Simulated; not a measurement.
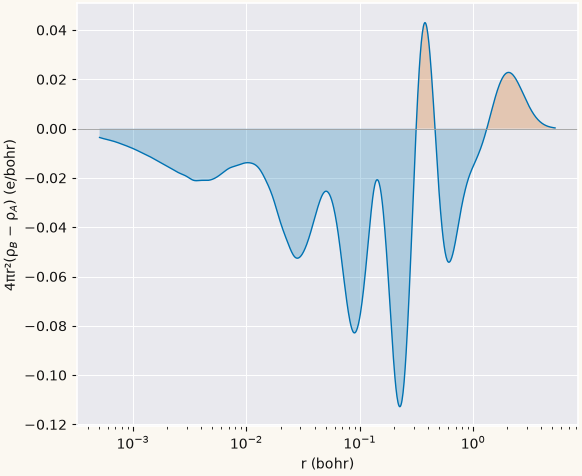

The Es²⁺ ion in [Rn] 5f11 (high spin) was computed by two methods: Slater X-alpha with alpha = 0.652; Slater X-alpha with alpha = 0.667. Both runs are scalar-relativistic, spin-polarised and spherical. Computed with the in-house radial solver.

The plot shows the radial density of run B less that of run A; on the logarithmic r axis, areas aren't charges.

A is Slater X-alpha with alpha = 0.667 and B is Slater X-alpha with alpha = 0.652.

> Where does the charge move between the methods?

B holds 0.039 electrons more than A where the difference is positive (most at r = 0.37 bohr) and as many fewer where it is negative (most at r = 0.23 bohr), out of 97 electrons.

Cost: two timed runs behind this took 0.43 s of wall time each, on one thread (processor not recorded).
